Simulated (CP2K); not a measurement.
# Si2NH6 (SMILES N[SiH][SiH3]) at PM6

What is the vertical ionisation energy of Si2NH6 at PM6? 

Program for the calculation: CP2K 2026.2.

2 further runs of the same task are left out: 2 set aside as unsound or not needed.

## (1) The structure to begin with

The species is Si2NH6 (9 atoms), meant as a doublet with charge 0. SMILES: `N[SiH][SiH3]`. The shape is that of a PBE0-D4/def2-TZVP optimisation. This is one conformer, not always the lowest.

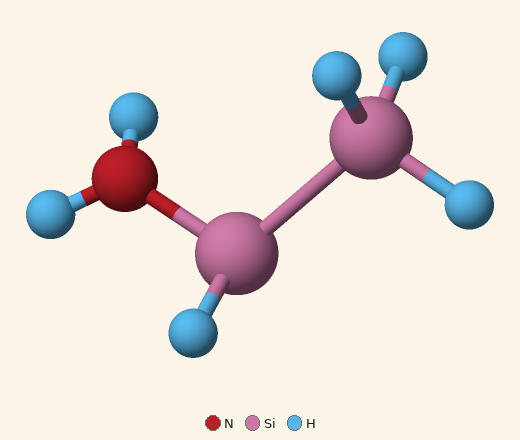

The structure, seen from a chosen angle (nitrogen red, silicon pink, hydrogen blue).

## (2) The energy at PM6

File run.inp:

```
&FORCE_EVAL
   METHOD QS
   &DFT
      MULTIPLICITY 2
      UNRESTRICTED_KOHN_SHAM T
      &QS
         METHOD PM6
         EPS_DEFAULT 1.0E-10
         &SE
            &COULOMB
               CUTOFF [angstrom] 50
               RC_RANGE [angstrom] 0
            &END COULOMB
            &EXCHANGE
               CUTOFF [angstrom] 50
               RC_RANGE [angstrom] 0
            &END EXCHANGE
         &END SE
      &END QS
      &POISSON
         PERIODIC NONE
         POISSON_SOLVER ANALYTIC
      &END POISSON
      &SCF
         SCF_GUESS ATOMIC
         EPS_SCF 1.0E-07
         MAX_SCF 40
         &OT
            MINIMIZER DIIS
            PRECONDITIONER FULL_ALL
         &END OT
         &OUTER_SCF
            EPS_SCF 1.0E-07
            MAX_SCF 5
         &END OUTER_SCF
      &END SCF
      &PRINT
         &MOMENTS
            PERIODIC F
            REFERENCE COM
            MAX_MOMENT 1
         &END MOMENTS
         &MO_CUBES
            NLUMO 3
            NHOMO -1
            WRITE_CUBE F
         &END MO_CUBES
         &HIRSHFELD OFF
         &END HIRSHFELD
      &END PRINT
   &END DFT
   &SUBSYS
      &CELL
         ABC 15.3 16.3 16.4
         PERIODIC NONE
      &END CELL
      &COORD
         UNIT bohr
         N     -1.5119699     1.5879369    -2.6480732
         Si    -0.7797010     1.7047219     0.5270446
         Si     1.1863701    -2.0352350     1.8188614
         H     -2.5637914     0.1698864    -3.3593661
         H     -1.7402488     3.1923143    -3.6471714
         H      0.8722976     3.9723933     0.8469752
         H      3.6632341    -2.5585002     0.5805239
         H     -0.5336587    -4.1895228     1.2468413
         H      1.5747088    -1.9311111     4.6020500
      &END COORD
      &TOPOLOGY
         &CENTER_COORDINATES
         &END CENTER_COORDINATES
      &END TOPOLOGY
   &END SUBSYS
&END FORCE_EVAL

&GLOBAL
   PROJECT run
   RUN_TYPE ENERGY
   PRINT_LEVEL MEDIUM
&END GLOBAL
```

The run is started by

```bash
$ OMP_NUM_THREADS=1 cp2k.psmp -i run.inp -o run.out
```

Standard output:

```text
CP2K| version string:                                       CP2K version 2026.2
[...]
 GLOBAL| Method name                                                        CP2K
[...]
 GLOBAL| Run type                                                         ENERGY
[...]
                             - Atoms:                                          9
[...]
                             - Spherical basis functions:                     28
[...]
 Number of electrons:                                                         10
[...]
     1 OT DIIS     0.15E+00    0.0     0.15350848       -11.2963333503 -1.13E+01
[...]
    11 OT DIIS     0.15E+00    0.0     0.00000006       -14.9000677628 -1.07E-11
  *** SCF run converged in    11 steps ***
  Core-core repulsion energy [eV]:                            740.15255389649383
  Core Hamiltonian energy [eV]:                              -618.85547229376016
  Two-electron integral energy [eV]:                        -1053.49708997181028
  Electronic energy [eV]:                                   -1145.60401727966519
  Total energy [eV]:                                         -405.45146338317141
  Atomic reference energy [eV]:                               407.14647894346746
  Heat of formation [kcal/mol]:                                39.08799050095464
[...]
 SE_DIPOLE| Moment [Debye]          0.74947454      -0.26160063       1.17025846
 SE_DIPOLE| Derivative [a.u.]       0.00000000       0.00000000       0.00000000
 *** WARNING in qs_scf_post_se.F:140 :: Printing of MO cube files not ***
 *** implemented for Semi-Empirical method.                           ***
 ENERGY| Total FORCE_EVAL ( QS ) energy [hartree]            -14.900067762833832
[...]
```

Run time: 0.78 s. Hardware: 1 thread of Arm Neoverse V2, shared host.

## (3) The singlet cation

File gas.inp:

```
&FORCE_EVAL
    METHOD QUICKSTEP
    &DFT
        CHARGE 1
        # Quickstep
        &QS
            METHOD PM6
            EPS_DEFAULT 1.0E-10
            &SE
                &COULOMB
                    CUTOFF [angstrom] 50
                    RC_RANGE [angstrom] 0
                &END
                &EXCHANGE
                    CUTOFF [angstrom] 50
                    RC_RANGE [angstrom] 0
                &END
            &END
        &END
        &POISSON
            PERIODIC NONE
            POISSON_SOLVER ANALYTIC
        &END
        # self-consistent field
        &SCF
            SCF_GUESS ATOMIC
            EPS_SCF 1.0E-07
            MAX_SCF 40
            &OT
                MINIMIZER DIIS
                PRECONDITIONER FULL_ALL
            &END
            &OUTER_SCF
                EPS_SCF 1.0E-07
                MAX_SCF 5
            &END
        &END
        # extra output
        &PRINT
            &MOMENTS
                PERIODIC F
                REFERENCE COM
                MAX_MOMENT 1
            &END
            &MO_CUBES
                NLUMO 3
                NHOMO -1
                WRITE_CUBE F
            &END
            &HIRSHFELD OFF
            &END
        &END
    &END
    # atoms, cell and kinds
    &SUBSYS
        &CELL
            ABC 15.3 16.3 16.4
            PERIODIC NONE
        &END
        &COORD
            UNIT bohr
            N     -1.5119699     1.5879369    -2.6480732
            Si    -0.7797010     1.7047219     0.5270446
            Si     1.1863701    -2.0352350     1.8188614
            H     -2.5637914     0.1698864    -3.3593661
            H     -1.7402488     3.1923143    -3.6471714
            H      0.8722976     3.9723933     0.8469752
            H      3.6632341    -2.5585002     0.5805239
            H     -0.5336587    -4.1895228     1.2468413
            H      1.5747088    -1.9311111     4.6020500
        &END
        &TOPOLOGY
            &CENTER_COORDINATES
            &END
        &END
    &END
&END

&GLOBAL
    PROJECT gas
    RUN_TYPE ENERGY
    PRINT_LEVEL MEDIUM
&END
```

The run is started by

```bash
$ OMP_NUM_THREADS=1 cp2k.psmp gas.inp > gas.out
```

Standard output:

```text
CP2K| version string:                                       CP2K version 2026.2
[...]
 GLOBAL| Method name                                                        CP2K
[...]
 GLOBAL| Run type                                                         ENERGY
[...]
                             - Atoms:                                          9
[...]
                             - Spherical basis functions:                     28
[...]
 Number of electrons:                                                         18
[...]
     1 OT DIIS     0.15E+00    0.0     0.30968941       -10.9381817206 -1.09E+01
[...]
     5 OT DIIS     0.15E+00    0.0     0.00000010       -14.6652718949 -1.06E-11
  *** SCF run converged in     5 steps ***
  Core-core repulsion energy [eV]:                            740.15255389649383
  Core Hamiltonian energy [eV]:                              -596.65699080933564
  Two-electron integral energy [eV]:                        -1085.11581196101656
  Electronic energy [eV]:                                   -1139.21489678984403
  Total energy [eV]:                                         -399.06234289335003
  Atomic reference energy [eV]:                               407.14647894346746
  Heat of formation [kcal/mol]:                               186.42462083369946
[...]
 SE_DIPOLE| Moment [Debye]          2.76794571      -2.34044528      -0.18605589
 SE_DIPOLE| Derivative [a.u.]       0.00000000       0.00000000       0.00000000
 *** WARNING in qs_scf_post_se.F:140 :: Printing of MO cube files not ***
 *** implemented for Semi-Empirical method.                           ***
 ENERGY| Total FORCE_EVAL ( QS ) energy [hartree]            -14.665271894916884
[...]
```

Run time: 0.46 s. Hardware: 1 thread of Arm Neoverse V2, shared host.

## (4) Summary of results

At PM6:

| quantity | value |
| --- | --- |
| doublet Si2NH6: total energy | -14.90007 Eh |
| doublet Si2NH6: dipole moment | 1.41 D |
| doublet Si2NH6: heat of formation | 39.1 kcal/mol |
| singlet cation: total energy | -14.66527 Eh |
| singlet cation: heat of formation | 186.4 kcal/mol |
| vertical ionisation energy (to the singlet cation) | 6.389 eV |

What this shows: The vertical ionisation energy comes to 6.39 eV (616 kJ/mol). Only the singlet of the ionised species was computed; a triplet could lie lower.
